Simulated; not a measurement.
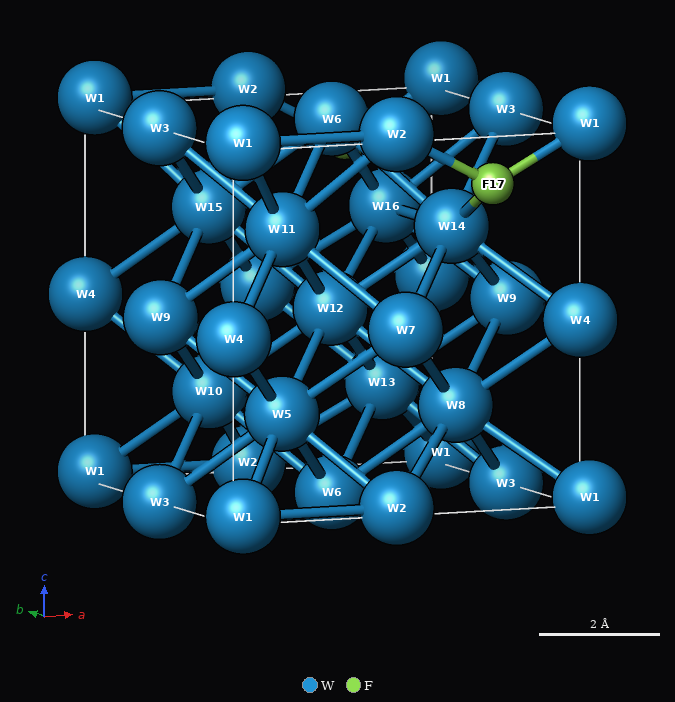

The structure as given in the input (ball-and-stick view of the cell of the calculation, seen slightly off an axis; atoms are numbered from 1 in the order of the input). An atom can appear more than once, as a periodic image.

# Molecular dynamics of W16F (part 1 of 3)

The run: molecular dynamics of W16F (defect cell, 17 atoms in the cell). Method and program: DFT PBE, scalar-relativistic, plane waves, PAW, no spin polarisation.

It belongs to a series of runs on one base structure; here: dynamics from the start. Figures and captions count atoms from 1; the log counts them from 0 in places.

**Input**
```yaml
accuracy: low
crystal:
  lattice:
    - [6.32, 0.0, 0.0]
    - [0.0, 6.32, 0.0]
    - [0.0, 0.0, 6.32]
  atoms:
    - { symbol: W, position: [0.02776751, 0.00010673, 0.02109297] }
    - { symbol: W, position: [0.47116443, 0.00010137, 0.02149146] }
    - { symbol: W, position: [0.00120645, 0.50010969, 0.00093885] }
    - { symbol: W, position: [0.00161157, 0.00012009, 0.49690959] }
    - { symbol: W, position: [0.24949285, 0.25522519, 0.25402817] }
    - { symbol: W, position: [0.49792421, 0.50010788, 0.00101123] }
    - { symbol: W, position: [0.49748207, 0.00011917, 0.49686163] }
    - { symbol: W, position: [0.74958043, 0.25216151, 0.25219097] }
    - { symbol: W, position: [0.00472074, 0.50014943, 0.49508898] }
    - { symbol: W, position: [0.24949027, 0.74499806, 0.25403642] }
    - { symbol: W, position: [0.2496125, 0.25174044, 0.74811414] }
    - { symbol: W, position: [0.49450573, 0.50014655, 0.49510162] }
    - { symbol: W, position: [0.74957946, 0.74809573, 0.25218144] }
    - { symbol: W, position: [0.74963028, 0.27851133, 0.72792666] }
    - { symbol: W, position: [0.24961016, 0.74850467, 0.74813991] }
    - { symbol: W, position: [0.74962292, 0.72180284, 0.72805906] }
    - { symbol: F, position: [0.74921002, 0.00023391, 0.8743542] }
basis:
  ecutwfc: 420.0
kpoints:
  mp_grid: { grid: [2, 2, 2] }
hamiltonian:
  xc: pbe
scf:
  occupations: { method: fermi_dirac, width: 0.15 }
  lower_state_search: "off"
md:
  timestep: 2
  n_steps: 300
  ensemble: nvt_langevin
  temperature: 1200.0
  initial_velocities: maxwell_boltzmann
  seed: 379514
  friction: 0.02
```

Launched with:
```bash
dft run input.yaml --threads 2 --pin off --max-ram 5120MiB --backend cpu --events-out ev --progress --plain --runs-dir out
```

**Log**
```
Warning: md: disabling space-group detection — thermal motion breaks the input geometry's symmetry, so no spatial operation reduces the k-mesh or symmetrises the density; time reversal is kept, so that k and −k are solved as one point where they differ and the mesh holds both, and exact exchange and, on two spinor components, a DFT+U term hold to it where the run has them: on two components no moment then forms, and a state that bears one, which a typed moment (crystal.atoms[].spin; refused beside efield: under a hybrid functional) reaches, can lie lower, under hf by electronvolts; crystal.symmetry.detect: false (a key that needs symmetry detection or time reversal refuses this as the deck is read) with time_reversal: false beside it drops time reversal too
band count auto-derived: 142 (N_el = 231.0; filled up to band 116; 139 by the electrons, moments and atoms)
Engine: dft, x86_64-unknown-linux-gnu
Pseudopotentials: kind: paw
Pseudopotential: W, paw, valence charge 14, recommended cutoff 420 eV (normal), W.paw
Pseudopotential: F, paw, valence charge 7, recommended cutoff 420 eV (normal), F.paw
Functional definition: PBE
  parameter kappa = 0.804
  parameter beta = 0.06672455060314922
  exchange = pbe_x(kappa = kappa, mu = beta*pi^2/3)
  correlation = pbe_c(beta = beta)
Crystal: 17 atoms, lattice volume = 252.436 Å³
Basis set: ecut = 420 eV, 4945 PW (Γ), exchange–correlation on 90×90×90 points (8 copies of the dense FFT grid, shifted against one another)
Bands: 142, of which v1, the nominal top of the filled ones, is band 116 counted from 1 (115 counted from 0)
Symmetry: 1 space group operations
k-points: 8
Non-local potential: W, projectors of the file, l = 0: 3, l = 1: 2, l = 2: 2, l = 3: 1
Non-local potential: F, projectors of the file, l = 0: 2, l = 1: 2, l = 2: 1
PAW form: soft (Blöchl's): semilocal exchange-correlation on the pseudo side does not see the compensation charge
PAW one-centre angular grid: W, 590 points (default); XC on 64 Gauss nodes
PAW one-centre angular grid: F, 110 points (default); XC on 64 Gauss nodes
Initial density: superposition of atomic densities (neutral atoms: chi_scale 0, normalization atom), corrected by the library's trained network
Initial wavefunctions: pseudopotential atomic-orbital guess
Functional: x = pbe(κ = 0.804, μ = 0.2195149727645171), c = pbe(β = 0.06672455060314922)
SCF iter   1: F=—  HF=-166959.594524 eV  |F-HF|=—  |Δ(HF+E_count)|=         —  Δρ=7.54e-3  dr2=2.57e-1  ethr=1.77e-3  ⟨swp⟩=4.9  Hψ=4175  notcnv=0
preconditioner: auto → Kerker (q_TF=auto, 2.688 Å⁻¹)  [metal: Δε(μ)=0.065 eV  Ē_g=5.897 eV  σ=0.150 eV  W_gap=0.11  n_scr=80 (ndim 8)  ℏωp=23.5 eV  f_vac=0.000  D(μ)=7.49/eV (n_scr^D=56)]
SCF iter   2: F=—  HF=-166959.567742 eV  |F-HF|=—  |Δ(HF+E_count)|=   2.68e-2  Δρ=4.37e-3  dr2=9.20e-2  ethr=1.11e-4  ⟨swp⟩=1.0  Hψ=1312  notcnv=0
SCF iter   3: F=—  HF=-166959.553349 eV  |F-HF|=—  |Δ(HF+E_count)|=   1.44e-2  Δρ=5.76e-4  dr2=1.33e-3  ethr=3.98e-5  ⟨swp⟩=2.0  Hψ=1439  notcnv=0
SCF iter   4: F=—  HF=-166959.553035 eV  |F-HF|=—  |Δ(HF+E_count)|=   3.14e-4  Δρ=2.54e-4  dr2=1.00e-4  ethr=5.74e-7  ⟨swp⟩=2.0  Hψ=1558  notcnv=0
SCF iter   5: F=—  HF=-166959.553007 eV  |F-HF|=—  |Δ(HF+E_count)|=   2.71e-5  Δρ=6.16e-5  dr2=1.21e-5  ethr=4.35e-8  ⟨swp⟩=2.0  Hψ=1666  notcnv=0
SCF iter   6: F=—  HF=-166959.552756 eV  |F-HF|=—  |Δ(HF+E_count)|=   2.52e-4  Δρ=1.50e-5  dr2=5.76e-7  ethr=5.22e-9  ⟨swp⟩=2.0  Hψ=1575  notcnv=0
SCF iter   7: F=—  HF=-166959.552756 eV  |F-HF|=—  |Δ(HF+E_count)|=   1.06e-7  Δρ=2.89e-6  dr2=3.84e-8  ethr=2.49e-10  ⟨swp⟩=2.0  Hψ=1918  notcnv=0
SCF iter   8: F=-166959.552756 eV  HF=-166959.552756 eV  |F-HF|=1.16e-9  |Δ(HF+E_count)|=   6.29e-9  Δρ=5.45e-7  dr2=1.57e-9  ethr=7.36e-12  ⟨swp⟩=4.6  Hψ=3452  notcnv=0
SCF 1 converged in 8 iterations: F = -166959.552756 eV  dr2 = 1.57e-9
  greatest PAW one-centre occupation: 1.000 electrons in one spin orbital (limit 2), on the W atom at site 10 (counted from 0), in its partial waves of l = 0
md step     0: t =     0.00 fs  T =  1129.4 K  F+E_penalty+E_count = -166959.55275558 eV  E_kin = 2.481792 eV  (8 SCF iters)
Initial density: handed on by an earlier stage of this run
Initial wavefunctions: those handed on with the density
iter 1 solved again at ethr=1.16e-5 eV; its pass at ethr=3.10e-3 eV (dr2=2.69e-2 eV) is discarded
SCF iter   1: F=—  HF=-166959.548225 eV  |F-HF|=—  |Δ(HF+E_count)|=         —  Δρ=2.08e-3  dr2=2.74e-2  ethr=1.16e-5  ⟨swp⟩=1.9  Hψ=4987  notcnv=0
preconditioner: auto → Kerker (q_TF=auto, 2.688 Å⁻¹)  [metal: Δε(μ)=0.037 eV  Ē_g=5.899 eV  σ=0.150 eV  W_gap=0.06  n_scr=80 (ndim 8)  ℏωp=23.5 eV  f_vac=0.000  D(μ)=7.47/eV (n_scr^D=56)]
SCF iter   2: F=—  HF=-166959.545535 eV  |F-HF|=—  |Δ(HF+E_count)|=   2.69e-3  Δρ=1.19e-3  dr2=9.86e-3  ethr=1.16e-5  ⟨swp⟩=1.0  Hψ=1136  notcnv=0
SCF iter   3: F=—  HF=-166959.543942 eV  |F-HF|=—  |Δ(HF+E_count)|=   1.59e-3  Δρ=1.84e-4  dr2=1.11e-4  ethr=4.27e-6  ⟨swp⟩=2.0  Hψ=1546  notcnv=0
SCF iter   4: F=—  HF=-166959.543919 eV  |F-HF|=—  |Δ(HF+E_count)|=   2.31e-5  Δρ=3.17e-5  dr2=1.88e-6  ethr=4.82e-8  ⟨swp⟩=2.0  Hψ=1574  notcnv=0
SCF iter   5: F=—  HF=-166959.543679 eV  |F-HF|=—  |Δ(HF+E_count)|=   2.40e-4  Δρ=8.85e-6  dr2=1.64e-7  ethr=8.16e-10  ⟨swp⟩=2.1  Hψ=1703  notcnv=0
SCF iter   6: F=—  HF=-166959.543679 eV  |F-HF|=—  |Δ(HF+E_count)|=   2.04e-8  Δρ=4.26e-6  dr2=2.67e-8  ethr=7.36e-12  ⟨swp⟩=5.1  Hψ=3987  notcnv=0
SCF iter   7: F=-166959.543679 eV  HF=-166959.543679 eV  |F-HF|=5.53e-10  |Δ(HF+E_count)|=   6.43e-9  Δρ=7.05e-7  dr2=9.77e-10  ethr=7.36e-12  ⟨swp⟩=5.0  Hψ=3370  notcnv=0
SCF 2 converged in 7 iterations: F = -166959.543679 eV  dr2 = 9.77e-10
md step     1: t =     2.00 fs  T =   928.4 K  F+E_penalty+E_count = -166959.54367933 eV  E_kin = 2.040114 eV  (7 SCF iters)
[... from here on the SCF iterations and repeated set-up lines of each step are left out, up to the last step ...]
SCF 3 converged in 6 iterations: F = -166959.516296 eV  dr2 = 1.57e-8
md step     2: t =     4.00 fs  T =   963.7 K  F+E_penalty+E_count = -166959.51629554 eV  E_kin = 2.117605 eV  (6 SCF iters)
md step     3: t =     6.00 fs  T =  1003.8 K  F+E_penalty+E_count = -166959.46515128 eV  E_kin = 2.205795 eV  (7 SCF iters)
md step     4: t =     8.00 fs  T =   931.6 K  F+E_penalty+E_count = -166959.38694018 eV  E_kin = 2.047020 eV  (7 SCF iters)
md step     5: t =    10.00 fs  T =   830.8 K  F+E_penalty+E_count = -166959.28865018 eV  E_kin = 1.825689 eV  (5 SCF iters)
md step     6: t =    12.00 fs  T =   778.8 K  F+E_penalty+E_count = -166959.17509468 eV  E_kin = 1.711305 eV  (6 SCF iters)
md step     7: t =    14.00 fs  T =   765.9 K  F+E_penalty+E_count = -166959.05352972 eV  E_kin = 1.682982 eV  (5 SCF iters)
md step     8: t =    16.00 fs  T =   700.9 K  F+E_penalty+E_count = -166958.92730110 eV  E_kin = 1.540137 eV  (6 SCF iters)
md step     9: t =    18.00 fs  T =   645.6 K  F+E_penalty+E_count = -166958.80203928 eV  E_kin = 1.418748 eV  (5 SCF iters)
md step    10: t =    20.00 fs  T =   587.4 K  F+E_penalty+E_count = -166958.68737909 eV  E_kin = 1.290860 eV  (6 SCF iters)
md step    11: t =    22.00 fs  T =   567.8 K  F+E_penalty+E_count = -166958.58936032 eV  E_kin = 1.247664 eV  (6 SCF iters)
md step    12: t =    24.00 fs  T =   556.6 K  F+E_penalty+E_count = -166958.50975684 eV  E_kin = 1.223026 eV  (6 SCF iters)
md step    13: t =    26.00 fs  T =   559.1 K  F+E_penalty+E_count = -166958.45191001 eV  E_kin = 1.228593 eV  (5 SCF iters)
md step    14: t =    28.00 fs  T =   473.8 K  F+E_penalty+E_count = -166958.43225007 eV  E_kin = 1.041140 eV  (6 SCF iters)
md step    15: t =    30.00 fs  T =   611.5 K  F+E_penalty+E_count = -166958.45634835 eV  E_kin = 1.343826 eV  (6 SCF iters)
md step    16: t =    32.00 fs  T =   601.1 K  F+E_penalty+E_count = -166958.50164479 eV  E_kin = 1.320945 eV  (6 SCF iters)
md step    17: t =    34.00 fs  T =   755.3 K  F+E_penalty+E_count = -166958.55008891 eV  E_kin = 1.659721 eV  (5 SCF iters)
md step    18: t =    36.00 fs  T =   861.4 K  F+E_penalty+E_count = -166958.57282260 eV  E_kin = 1.892907 eV  (6 SCF iters)
md step    19: t =    38.00 fs  T =  1079.5 K  F+E_penalty+E_count = -166958.54583494 eV  E_kin = 2.372139 eV  (6 SCF iters)
md step    20: t =    40.00 fs  T =  1134.6 K  F+E_penalty+E_count = -166958.45990609 eV  E_kin = 2.493264 eV  (7 SCF iters)
md step    21: t =    42.00 fs  T =  1082.6 K  F+E_penalty+E_count = -166958.32143866 eV  E_kin = 2.378912 eV  (6 SCF iters)
md step    22: t =    44.00 fs  T =   939.6 K  F+E_penalty+E_count = -166958.15292188 eV  E_kin = 2.064775 eV  (5 SCF iters)
md step    23: t =    46.00 fs  T =  1017.3 K  F+E_penalty+E_count = -166957.97655787 eV  E_kin = 2.235519 eV  (6 SCF iters)
md step    24: t =    48.00 fs  T =  1036.8 K  F+E_penalty+E_count = -166957.78674063 eV  E_kin = 2.278206 eV  (5 SCF iters)
md step    25: t =    50.00 fs  T =   893.6 K  F+E_penalty+E_count = -166957.59757477 eV  E_kin = 1.963521 eV  (5 SCF iters)
md step    26: t =    52.00 fs  T =   816.6 K  F+E_penalty+E_count = -166957.42019446 eV  E_kin = 1.794459 eV  (6 SCF iters)
md step    27: t =    54.00 fs  T =   819.0 K  F+E_penalty+E_count = -166957.25384807 eV  E_kin = 1.799692 eV  (5 SCF iters)
md step    28: t =    56.00 fs  T =   802.2 K  F+E_penalty+E_count = -166957.11441200 eV  E_kin = 1.762864 eV  (5 SCF iters)
md step    29: t =    58.00 fs  T =   711.1 K  F+E_penalty+E_count = -166956.99943801 eV  E_kin = 1.562553 eV  (6 SCF iters)
md step    30: t =    60.00 fs  T =   725.3 K  F+E_penalty+E_count = -166956.88973400 eV  E_kin = 1.593712 eV  (7 SCF iters)
md step    31: t =    62.00 fs  T =   752.9 K  F+E_penalty+E_count = -166956.80505644 eV  E_kin = 1.654490 eV  (6 SCF iters)
md step    32: t =    64.00 fs  T =   807.6 K  F+E_penalty+E_count = -166956.77134116 eV  E_kin = 1.774708 eV  (6 SCF iters)
md step    33: t =    66.00 fs  T =   765.2 K  F+E_penalty+E_count = -166956.75786920 eV  E_kin = 1.681485 eV  (6 SCF iters)
md step    34: t =    68.00 fs  T =   758.8 K  F+E_penalty+E_count = -166956.74686669 eV  E_kin = 1.667415 eV  (6 SCF iters)
md step    35: t =    70.00 fs  T =   890.8 K  F+E_penalty+E_count = -166956.74237180 eV  E_kin = 1.957408 eV  (5 SCF iters)
md step    36: t =    72.00 fs  T =   966.0 K  F+E_penalty+E_count = -166956.72548855 eV  E_kin = 2.122661 eV  (6 SCF iters)
md step    37: t =    74.00 fs  T =   963.3 K  F+E_penalty+E_count = -166956.68963510 eV  E_kin = 2.116766 eV  (5 SCF iters)
md step    38: t =    76.00 fs  T =   944.3 K  F+E_penalty+E_count = -166956.66400063 eV  E_kin = 2.075116 eV  (6 SCF iters)
md step    39: t =    78.00 fs  T =  1026.6 K  F+E_penalty+E_count = -166956.68141599 eV  E_kin = 2.255813 eV  (6 SCF iters)
md step    40: t =    80.00 fs  T =  1250.0 K  F+E_penalty+E_count = -166956.77029784 eV  E_kin = 2.746879 eV  (7 SCF iters)
md step    41: t =    82.00 fs  T =  1253.7 K  F+E_penalty+E_count = -166956.88544368 eV  E_kin = 2.754807 eV  (6 SCF iters)
md step    42: t =    84.00 fs  T =  1289.4 K  F+E_penalty+E_count = -166956.96328380 eV  E_kin = 2.833316 eV  (5 SCF iters)
md step    43: t =    86.00 fs  T =  1284.1 K  F+E_penalty+E_count = -166957.01673703 eV  E_kin = 2.821758 eV  (6 SCF iters)
md step    44: t =    88.00 fs  T =  1296.4 K  F+E_penalty+E_count = -166957.06451933 eV  E_kin = 2.848795 eV  (6 SCF iters)
md step    45: t =    90.00 fs  T =  1469.3 K  F+E_penalty+E_count = -166957.10876704 eV  E_kin = 3.228682 eV  (6 SCF iters)
md step    46: t =    92.00 fs  T =  1319.8 K  F+E_penalty+E_count = -166957.14855030 eV  E_kin = 2.900252 eV  (5 SCF iters)
md step    47: t =    94.00 fs  T =  1422.1 K  F+E_penalty+E_count = -166957.18743390 eV  E_kin = 3.125045 eV  (5 SCF iters)
md step    48: t =    96.00 fs  T =  1474.6 K  F+E_penalty+E_count = -166957.19974255 eV  E_kin = 3.240282 eV  (5 SCF iters)
md step    49: t =    98.00 fs  T =  1308.4 K  F+E_penalty+E_count = -166957.17964086 eV  E_kin = 2.875017 eV  (6 SCF iters)
md step    50: t =   100.00 fs  T =  1358.9 K  F+E_penalty+E_count = -166957.14316978 eV  E_kin = 2.986004 eV  (7 SCF iters)
md step    51: t =   102.00 fs  T =  1277.1 K  F+E_penalty+E_count = -166957.09116105 eV  E_kin = 2.806305 eV  (5 SCF iters)
md step    52: t =   104.00 fs  T =  1375.5 K  F+E_penalty+E_count = -166957.02051750 eV  E_kin = 3.022536 eV  (5 SCF iters)
md step    53: t =   106.00 fs  T =  1238.9 K  F+E_penalty+E_count = -166956.93353123 eV  E_kin = 2.722458 eV  (6 SCF iters)
md step    54: t =   108.00 fs  T =  1392.1 K  F+E_penalty+E_count = -166956.86061567 eV  E_kin = 3.058991 eV  (6 SCF iters)
md step    55: t =   110.00 fs  T =  1455.8 K  F+E_penalty+E_count = -166956.83735401 eV  E_kin = 3.199052 eV  (6 SCF iters)
md step    56: t =   112.00 fs  T =  1470.7 K  F+E_penalty+E_count = -166956.87791568 eV  E_kin = 3.231829 eV  (5 SCF iters)
md step    57: t =   114.00 fs  T =  1470.6 K  F+E_penalty+E_count = -166956.95656783 eV  E_kin = 3.231601 eV  (6 SCF iters)
md step    58: t =   116.00 fs  T =  1370.2 K  F+E_penalty+E_count = -166957.02274521 eV  E_kin = 3.010968 eV  (6 SCF iters)
md step    59: t =   118.00 fs  T =  1448.7 K  F+E_penalty+E_count = -166957.06913074 eV  E_kin = 3.183370 eV  (6 SCF iters)
md step    60: t =   120.00 fs  T =  1551.3 K  F+E_penalty+E_count = -166957.08566645 eV  E_kin = 3.408797 eV  (7 SCF iters)
md step    61: t =   122.00 fs  T =  1409.0 K  F+E_penalty+E_count = -166957.04916730 eV  E_kin = 3.096217 eV  (6 SCF iters)
```

The PBE dynamics run behind this (17 atoms in its input) took 21 min on 2 threads of Intel Xeon Platinum 8375C (Ice Lake), with a peak memory of 1.1 GiB. The host was shared with other jobs. The program was a development build.
